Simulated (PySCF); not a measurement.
# C₄H₈GeSi: a tour of settings, part 2 of 2

PySCF 2.14.0. Atoms count from 0. The steps go on from the part before.

## 5. Indirect couplings: BHandHLYP/pcSseg-0

What the job is given:

```
{"job": {"kind": "j", "xc": "BHandHLYP", "basis": "pcSseg-0", "scf": {"conv": 1e-06, "guess": "sap"}}, "charge": 0, "multiplicity": 1}
C     -3.221413    -0.309994    -0.174296
C     -2.222958     0.507396     0.118336
Si    -0.896897     1.067997    -1.097087
C      0.746156     0.655604    -0.340231
C      1.813698     0.387060     0.165871
Ge     3.480294    -0.035163     0.954533
H     -3.343972    -0.727256    -1.161397
H     -3.965019    -0.605554     0.551136
H     -2.154491     0.891425     1.129980
H     -0.963354     2.524987    -1.277641
H     -1.021428     0.359945    -2.375431
H      3.392236     0.162026     2.431125
H      3.821436    -1.457755     0.659546
H      4.535035     0.858835     0.393390
```

Method: BHandHLYP/pcSseg-0 indirect spin-spin coupling, non-relativistic, gas phase.

Log:

```text
final grid: 112776 points
cycle   1  E = -2486.9991114972  dE =  2.937e+01  |g| = 4.651e+00  |ddm| = 5.638e+01
cycle   2  E = -2291.4951708162  dE =  1.955e+02  |g| = 1.312e+01  |ddm| = 2.562e+02
cycle   3  E = -2430.8078785552  dE = -1.393e+02  |g| = 9.625e+00  |ddm| = 2.417e+02
cycle   4  E = -2489.5280473132  dE = -5.872e+01  |g| = 7.064e+00  |ddm| = 1.870e+01
cycle   5  E = -2507.8606948326  dE = -1.833e+01  |g| = 3.580e+00  |ddm| = 2.264e+01
cycle   6  E = -2520.1253914601  dE = -1.226e+01  |g| = 1.033e+00  |ddm| = 1.415e+01
cycle   7  E = -2520.2592613901  dE = -1.339e-01  |g| = 7.329e-01  |ddm| = 2.230e+00
cycle   8  E = -2520.3573491608  dE = -9.809e-02  |g| = 4.134e-01  |ddm| = 6.966e-01
cycle   9  E = -2520.3872567364  dE = -2.991e-02  |g| = 2.803e-01  |ddm| = 3.135e-01
cycle  10  E = -2520.4178175201  dE = -3.056e-02  |g| = 9.423e-02  |ddm| = 5.044e-01
cycle  11  E = -2520.4213088468  dE = -3.491e-03  |g| = 2.789e-02  |ddm| = 2.231e-01
cycle  12  E = -2520.4215387334  dE = -2.299e-04  |g| = 1.479e-02  |ddm| = 4.657e-02
cycle  13  E = -2520.4215877632  dE = -4.903e-05  |g| = 5.112e-03  |ddm| = 2.312e-02
cycle  14  E = -2520.4215958354  dE = -8.072e-06  |g| = 1.020e-03  |ddm| = 8.064e-03
cycle  15  E = -2520.4215962296  dE = -3.942e-07  |g| = 1.930e-04  |ddm| = 2.183e-03
converged SCF energy = -2520.4215962296

Indirect spin-spin couplings (Hz)
  i      j    bonds     total        FC       PSO       DSO        SD
  0 C    1 C    1    178.782   189.444   -10.811     0.149         -
  0 C    2 Si   2     13.195    13.365    -0.044     0.027    -0.153
  0 C    3 C    3      9.416     9.399     0.049    -0.032         -
  0 C    4 C    4      0.495     0.527    -0.006    -0.026         -
  0 C    6 H    1    186.330   185.300     0.345     0.685         -
  0 C    7 H    1    191.988   191.060     0.281     0.646         -
  0 C    8 H    2    -19.577   -17.228    -1.876    -0.474         -
  0 C    9 H    3      9.240     9.516     0.029    -0.305         -
  0 C   10 H    3      2.964     3.121    -0.150    -0.007         -
  0 C   13 H    6     -0.164    -0.018     0.041    -0.187         -
  1 C    2 Si   1   -165.123  -165.657     1.927    -0.093    -1.301
  1 C    3 C    2     -2.259    -2.274    -0.016     0.031         -
  1 C    4 C    3      6.959     7.017    -0.054    -0.004         -
  1 C    6 H    2    -12.875   -10.636    -1.767    -0.472         -
  1 C    7 H    2    -14.976   -12.744    -1.709    -0.522         -
  1 C    8 H    1    184.064   182.650     0.505     0.909         -
  1 C    9 H    2     -0.422    -0.276     0.004    -0.150         -
  1 C   10 H    2      3.855     4.201    -0.154    -0.192         -
  1 C   11 H    5      1.108     1.129     0.007    -0.027         -
  1 C   13 H    5      0.986     1.141     0.035    -0.190         -
  2 Si   3 C    1   -177.668  -178.556     1.740    -0.107    -0.745
  2 Si   4 C    2      2.083     2.828    -0.281     0.037    -0.502
  2 Si   6 H    3    -18.208   -18.230     0.061    -0.010    -0.029
  2 Si   7 H    3    -26.901   -27.137    -0.106     0.288     0.054
  2 Si   8 H    2     -0.263    -0.508     0.095     0.142     0.009
  2 Si   9 H    1   -310.543  -311.424     0.745    -0.304     0.439
  2 Si  10 H    1   -310.483  -311.364     0.753    -0.311     0.439
  2 Si  11 H    4      2.516     2.434    -0.047     0.141    -0.011
  2 Si  12 H    4      2.720     2.635    -0.044     0.141    -0.012
  2 Si  13 H    4      2.609     2.522    -0.041     0.140    -0.012
  3 C    4 C    1    324.109   316.415     7.479     0.215         -
  3 C    6 H    4     -1.707    -1.639     0.040    -0.108         -
  3 C    7 H    4     -1.254    -1.169     0.083    -0.168         -
  3 C    8 H    3      1.541     1.391     0.041     0.109         -
  3 C    9 H    2     -0.986    -0.890    -0.024    -0.072         -
  3 C   10 H    2     -0.184    -0.075    -0.029    -0.080         -
  3 C   11 H    3      8.527     8.726     0.208    -0.407         -
  3 C   12 H    3      8.568     8.768     0.206    -0.407         -
  3 C   13 H    3      8.698     8.901     0.206    -0.409         -
  4 C    7 H    5      0.343     0.410     0.041    -0.109         -
  4 C    8 H    4     -0.298    -0.310    -0.020     0.033         -
  4 C    9 H    3      8.923     8.869     0.212    -0.158         -
  4 C   10 H    3      8.539     8.492     0.209    -0.161         -
  4 C   11 H    2      0.325     0.858     0.052    -0.584         -
  4 C   12 H    2      0.310     0.844     0.052    -0.586         -
  4 C   13 H    2      0.472     1.009     0.051    -0.588         -
  6 H    7 H    2     -6.187    -4.524     1.544    -3.206         -
  6 H    8 H    3     13.295    15.797     0.651    -3.153         -
  6 H    9 H    4     -2.586    -1.774     0.168    -0.980         -
  6 H   10 H    4      0.615    -0.178    -0.418     1.212         -
  6 H   11 H    7     -0.340     0.005     0.112    -0.457         -
  6 H   12 H    7     -0.162     0.016     0.053    -0.232         -
  6 H   13 H    7     -0.494     0.020     0.132    -0.646         -
  7 H    8 H    3     12.105    12.912    -0.281    -0.527         -
  7 H    9 H    4     -2.262    -1.395     0.369    -1.236         -
  7 H   10 H    4     -1.242    -0.470     0.417    -1.189         -
  7 H   12 H    7     -0.223     0.019     0.091    -0.332         -
  7 H   13 H    7     -0.489     0.060     0.159    -0.708         -
  8 H    9 H    3      0.948     1.273     0.174    -0.499         -
  8 H   10 H    3      4.690     6.371     0.553    -2.234         -
  8 H   12 H    6     -0.427    -0.020     0.094    -0.502         -
  8 H   13 H    6     -0.632    -0.039     0.132    -0.725         -
  9 H   10 H    2      0.811     2.539     0.185    -1.913         -
  9 H   11 H    5     -0.233     0.249     0.112    -0.593         -
  9 H   12 H    5      0.603     1.395     0.185    -0.977         -
  9 H   13 H    5      1.035     1.319     0.060    -0.344         -
 10 H   11 H    5      0.472     1.262     0.179    -0.969         -
 10 H   12 H    5      1.056     1.342     0.055    -0.341         -
 10 H   13 H    5     -0.283     0.213     0.106    -0.601         -
 11 H   12 H    2     -1.523     2.702     0.585    -4.811         -
 11 H   13 H    2     -1.523     2.700     0.586    -4.809         -
 12 H   13 H    2     -1.371     2.858     0.587    -4.816         -
```

Run time: 16 s. Hardware: 1 thread of Intel Xeon Platinum 8488C, shared host; peak memory 0.68 GiB.

This basis has no tight s functions, so the Fermi-contact terms are rough.

A choice of the couplings up to four bonds, sorted by the number of bonds, with means over like pairs; isotopes 13C, 1H, 29Si:

```tsv
pair	bonds	J (Hz)	Fermi contact (Hz)	dihedral (°)
C3–C4	1	324.1	316.4	–
Si2–H9	1	-310.5	-311.4	–
C0–H7	1	192.0	191.1	–
C0–H6	1	186.3	185.3	–
C1–H8	1	184.1	182.7	–
C0–C1	1	178.8	189.4	–
Si2–C3	1	-177.7	-178.6	–
C1–Si2	1	-165.1	-165.7	–
C0–H8	2	-19.6	-17.2	–
C1–H7	2	-15.0	-12.7	–
C0–Si2	2	13.2	13.4	–
C1–H6	2	-12.9	-10.6	–
H6–H7	2	-6.2	-4.5	–
C1–C3	2	-2.3	-2.3	–
Si2–C4	2	2.1	2.8	–
C1–H9	2	1.7	2.0	–
H11–H12	2	-1.5	2.8	–
Si2–H7	3	-26.9	-27.1	-180
Si2–H6	3	-18.2	-18.2	0
H6–H8	3	13.3	15.8	-180
H7–H8	3	12.1	12.9	0
C0–C3	3	9.4	9.4	-125
C4–H9	3	8.7	8.7	–
C3–H11	3	8.6	8.8	–
C1–C4	3	7.0	7.0	–
C0–H9	3	6.1	6.3	–
Si2–H11	4	2.6	2.5	–
H7–H9	4	-1.8	-0.9	–
C3–H6	4	-1.7	-1.6	–
C3–H7	4	-1.3	-1.2	–
```

The spin-dipole term was solved for some atoms only; pairs without it lack that part.

The response was solved for the nuclei of C, H, Si alone, so couplings that need other nuclei can be missing.

Quadrupole couplings from the field gradients of the same density:

```tsv
atom	isotope	eQq/h (MHz)	η
Ge5	73Ge	-40.5	0.00
```

Shifts (PBE0/pcSseg-1, unscaled) and these couplings together give the proton spectrum at 400 MHz below.

1H NMR δ 6.45 (m, 1H), 6.42 (m, 1H), 6.20 (m, 1H), 4.65 (ddd, J = 2.8, 1.8, 1.0 Hz, 2H), 3.92 (s, 3H). The letters are first-order; like nuclei with unlike couplings give more lines.

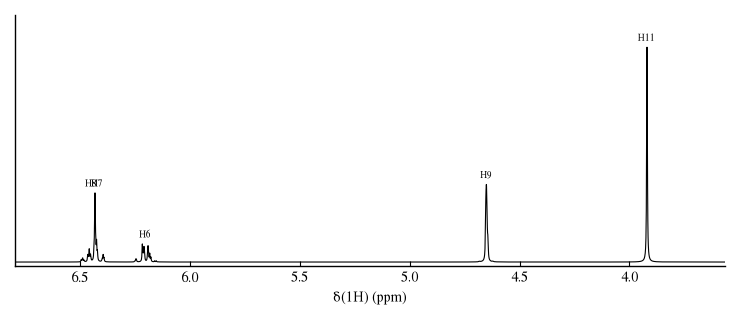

Simulated proton spectrum at 400 MHz, by exact diagonalisation of each spin system; lines 1.2 Hz wide, exchangeable protons uncoupled.

## 6. NMR shieldings: wB97X/pcSseg-0

The job, as its differences from that of step 5:

```diff
@@ -1,2 +1,2 @@
-{"job": {"kind": "j", "xc": "BHandHLYP", "basis": "pcSseg-0", "scf": {"conv": 1e-06, "guess": "sap"}}, "charge": 0, "multiplicity": 1}
+{"job": {"kind": "nmr", "xc": "wB97X", "basis": "pcSseg-0", "pop": false, "scf": {"conv": 1e-11}}, "charge": 0, "multiplicity": 1}
 C     -3.221413    -0.309994    -0.174296
```

Level: GIAO wB97X/pcSseg-0 NMR shielding, non-relativistic, gas phase.

Log:

```text
final grid: 112776 points
cycle   1  E = -2520.5455278738  dE = -5.984e-01  |g| = 3.194e-01  |ddm| = 4.064e+00
cycle   2  E = -2520.5731236487  dE = -2.760e-02  |g| = 1.363e-01  |ddm| = 1.049e+00
cycle   3  E = -2520.5776837743  dE = -4.560e-03  |g| = 3.402e-02  |ddm| = 2.196e-01
cycle   4  E = -2520.5779556643  dE = -2.719e-04  |g| = 2.112e-02  |ddm| = 8.783e-02
cycle   5  E = -2520.5780604102  dE = -1.047e-04  |g| = 4.791e-03  |ddm| = 2.958e-02
cycle   6  E = -2520.5780662067  dE = -5.797e-06  |g| = 1.431e-03  |ddm| = 8.559e-03
cycle   7  E = -2520.5780667227  dE = -5.160e-07  |g| = 4.463e-04  |ddm| = 2.105e-03
cycle   8  E = -2520.5780667823  dE = -5.955e-08  |g| = 5.833e-05  |ddm| = 6.167e-04
cycle   9  E = -2520.5780667850  dE = -2.745e-09  |g| = 1.426e-05  |ddm| = 1.995e-04
cycle  10  E = -2520.5780667853  dE = -2.756e-10  |g| = 5.078e-06  |ddm| = 5.213e-05
cycle  11  E = -2520.5780667853  dE = -4.820e-11  |g| = 1.373e-06  |ddm| = 2.075e-05
cycle  12  E = -2520.5780667853  dE =  1.819e-12  |g| = 3.688e-07  |ddm| = 5.774e-06
converged SCF energy = -2520.5780667853

GIAO shielding tensors (ppm)
atom      isotropic    diamagn.    paramagn.     s11        s22        s33       span
  0 C       47.677     256.265    -208.588    -86.213     53.418    175.825    262.038
  1 C       58.375     267.764    -209.389    -66.527     49.054    192.598    259.125
  2 Si     454.946     879.768    -424.822    407.772    450.685    506.380     98.608
  3 C       79.651     288.145    -208.495    -19.226    -16.117    274.295    293.520
  4 C       84.467     287.623    -203.156     -9.328     -6.072    268.801    278.129
  5 Ge    1848.512    2741.668    -893.156   1825.289   1826.539   1893.709     68.419
  6 H       27.021      31.050      -4.029     23.263     26.961     30.839      7.575
  7 H       26.707      29.095      -2.389     23.265     26.734     30.121      6.855
  8 H       27.083      33.374      -6.291     25.422     26.395     29.431      4.009
  9 H       28.407      28.107       0.300     24.553     27.048     33.621      9.068
 10 H       28.573      29.273      -0.699     24.868     27.477     33.376      8.508
 11 H       29.333      28.914       0.419     22.287     25.230     40.482     18.196
 12 H       29.333      28.947       0.386     22.306     25.177     40.516     18.210
 13 H       29.324      28.044       1.280     22.317     25.053     40.601     18.284
```

Run time: 10 s. Hardware: 1 thread of Intel Xeon Platinum 8488C, shared host; peak memory 0.55 GiB.

Key values: δ C0 151.3, C1 140.6, C3 119.3, C4 114.5, H7 6.71, H6 6.40 ppm.

## 7. Side by side: NMR shifts

Shifts (ppm) of some atoms, chosen among heavy atoms and hydrogens apart, with basis size and wall time:

```tsv
run	C0	C1	C3	C4	H7	H6	Si2	functions	time
PBE0/pcSseg-1	143.4	139.8	117.0	112.8	6.42	6.20	-69.1	173	29 s
KT2/pcSseg-1	132.6	129.2	106.4	101.6	6.19	5.95	-73.0	173	25 s
wB97X/pcSseg-0	151.3	140.6	119.3	114.5	6.71	6.40	-104.1	90	10 s
```

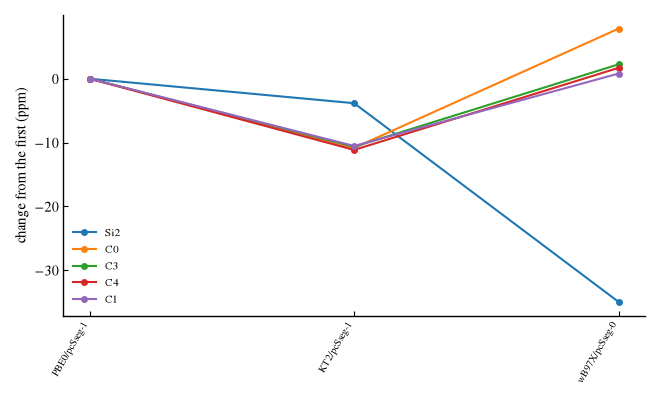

How five of the tabulated atoms move from run to run.

## 8. Summary of results

This closing draws on all 2 parts.

```
                                                              quantity                             value
                                13C shifts against TMS (PBE0/pcSseg-1)    143.4, 139.8, 117.0, 112.8 ppm
1H shifts against TMS (PBE0/pcSseg-1, means over atoms taken as alike)  6.45, 6.42, 6.20, 4.65, 3.92 ppm
                               29Si shifts against TMS (PBE0/pcSseg-1)                         -69.1 ppm
                             73Ge shifts against GeMe4 (PBE0/pcSseg-1)                          -287 ppm
                                 surface potential, least and greatest                -0.81 V and 1.06 V
                                       lowest singlet (PBE0/def2-SVPD)       5.71 eV (217 nm), f = 0.000
                              brightest single state of those computed       state 6, 6.80 eV, f = 0.082
                                                        lowest triplet                           4.32 eV
                    largest coupling of the table (BHandHLYP/pcSseg-0)           1J(C,C) C3–C4, 324.1 Hz
                                             range of the shift of Si2               -104.1 to -69.1 ppm
```

Single values in the summary come from the first run of each kind that ended normally (PBE0/pcSseg-1; PBE0/def2-SVPD; BHandHLYP/pcSseg-0), which need not be the best level. C0 (terminal =CH2 carbon) lies farthest downfield among carbon, at 143.4 ppm; the olefinic region. The most deshielded hydrogen is H8 (hydrogen on an alkene CH), at 6.45 ppm: a vinylic proton, deshielded by the sp2 carbon and the C=C anisotropy. At PBE0/pcSseg-1: The largest span, 301 ppm, is at C3, where the paramagnetic term is -194 ppm. At PBE0/pcSseg-1, counted by nearest atom on the grid, the HOMO lies on C3, C4 about 31 % each; C1 12 %, the LUMO on C0, C1 about 20 % each; C3, C4 about 12 % each. The first singlet state (HOMO−1→LUMO 0.33, HOMO→LUMO+1 0.21) lies at 5.71 eV and is dark; of the 6 states computed, the strongest absorption comes from state 6 at 6.80 eV (the last computed, so partners may be missing). The lowest triplet lies 1.39 eV below the lowest singlet (triplets in Tamm-Dancoff, singlets in full TDDFT). Of the pairs tabulated at BHandHLYP/pcSseg-0, C3–C4 couples most strongly (324.1 Hz; Fermi contact 316.4 Hz). Couplings across rotatable bonds belong to this one conformer; where others are populated, the observed values are averages. Among the atoms with a shift in every run: In ppm, Si2 moves most: its shift spreads over 34.9 ppm, from -104.1 (wB97X/pcSseg-0) to -69.1 (PBE0/pcSseg-1). Spin-orbit coupling is left out, which matters for shieldings and couplings at and beside the heavy atoms. Couplings from bases without tight functions are rough.
